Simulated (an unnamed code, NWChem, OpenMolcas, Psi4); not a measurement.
# Errors in the atomisation enthalpy at 298 K

10 molecules, all hydrocarbons; the atomisation enthalpy at 298 K in kJ/mol, computed less measured. Shapes, held fixed at every level: PBE0-D4/def2-TZVP. Flexible molecules stand in one conformer, not always the lowest. Thermal terms are harmonic and unscaled (PBE0-D4/def2-TZVP); the spin-orbit lowering of the free atoms is taken from their spectra. Programs: unnamed code, NWChem 7.3.0, OpenMolcas 26.06, Psi4 1.11. A level may come from different programs for different species; with the same settings they agree closely. Measured values: Active Thermochemical Tables, CRC Handbook of Chemistry and Physics.

Levels: A = HF/3-21G; B = PBE-D4/def2-TZVPP; C = B3LYP-D4/def2-TZVPP; D = wB97X-V/def2-TZVPP; E = MP2/def2-SVP.

```json
{"molecule": "C2H2 (acetylene)", "from tabulated heats": "1641", "A": "-540", "B": "+40", "C": "-6", "D": "-21", "E": "-47"}
{"molecule": "CH3 (methyl radical)", "from tabulated heats": "1224", "A": "-310", "B": "+11", "C": "+11", "D": "-5", "E": "-64"}
{"molecule": "CH4 (SMILES C)", "from tabulated heats": "1663", "A": "-419", "B": "+1", "C": "+6", "D": "-6", "E": "-85"}
{"molecule": "C2H4 (ethylene)", "from tabulated heats": "2253", "A": "-645", "B": "+37", "C": "+4", "D": "-11", "E": "-91"}
{"molecule": "C3H4 (propyne)", "from tabulated heats": "2837", "A": "-861", "B": "+72", "C": "0", "D": "-17", "E": "-81"}
{"molecule": "C3H6 (propene)", "from tabulated heats": "3438", "A": "-972", "B": "+63", "C": "+6", "D": "-9", "E": "-126"}
{"molecule": "C3H6 (cyclopropane)", "from tabulated heats": "3405", "A": "-1002", "B": "+71", "C": "-2", "D": "+5", "E": "-112"}
{"molecule": "C4H6 (cyclobutene)", "from tabulated heats": "4019", "A": "-1238", "B": "+106", "C": "-10", "D": "-7", "E": "-121"}
{"molecule": "C4H8 (1-butene)", "from tabulated heats": "4612", "A": "-1298", "B": "+84", "C": "+4", "D": "-10", "E": "-162"}
{"molecule": "C4H8 (cyclobutane)", "from tabulated heats": "4584", "A": "-1309", "B": "+92", "C": "-5", "D": "+6", "E": "-148"}
```

Sum up the errors.


```csv
level,kind,mean error,mean absolute error,worst case
HF/3-21G,Hartree–Fock,-859.4,859.4,C4H8 (cyclobutane)
PBE-D4/def2-TZVPP,GGA,+57.7,57.7,C4H6
B3LYP-D4/def2-TZVPP,global hybrid,+0.8,5.4,CH3
wB97X-V/def2-TZVPP,range-separated hybrid,-7.5,9.7,C2H2
MP2/def2-SVP,perturbation theory,-103.7,103.7,C4H8 (1-butene)
```

On this set B3LYP-D4/def2-TZVPP has the smallest mean absolute error and HF/3-21G the largest. HF/3-21G is too low in 10 of 10; PBE-D4/def2-TZVPP is too high in 10 of 10; wB97X-V/def2-TZVPP is too low in 8 of 10; MP2/def2-SVP is too low in 10 of 10. Heats of the atoms come from ATcT where it has them. The levels differ in basis as well as in method. For HF/3-21G and PBE-D4/def2-TZVPP and MP2/def2-SVP the error tends to grow with the atomisation enthalpy. Hartree–Fock lacks correlation and underbinds. Correlated wave functions converge slowly with the basis. Open shells run unrestricted. The set is small.

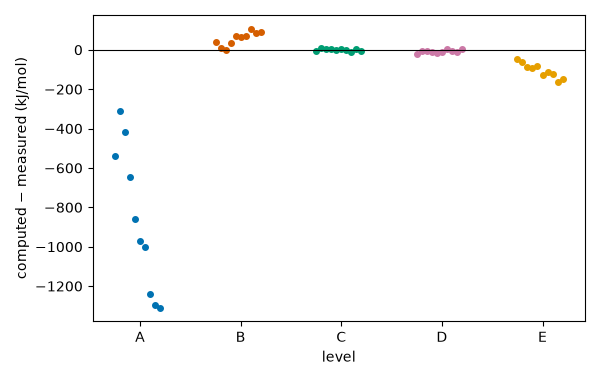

Errors of each level, one point a molecule.

Timing: PBE-D4/def2-TZVPP single point in the unnamed code (10 runs, 4 to 12 atoms), 0.3 to 2.8 s each on 2 to 4 threads; B3LYP-D4/def2-TZVPP single point in the unnamed code (10 runs, 4 to 12 atoms), 0.4 to 4 s each on 2 to 4 threads; wB97X-V/def2-TZVPP single point in the unnamed code (10 runs, 4 to 12 atoms), 0.75 to 8 s each on 2 to 4 threads; PBE0-D4/def2-TZVP vibrational analysis in the unnamed code (10 runs, 4 to 12 atoms), 1.7 s to 1.9 min each on 2 to 4 threads. Some hosts were shared, and the unnamed code was a development build.
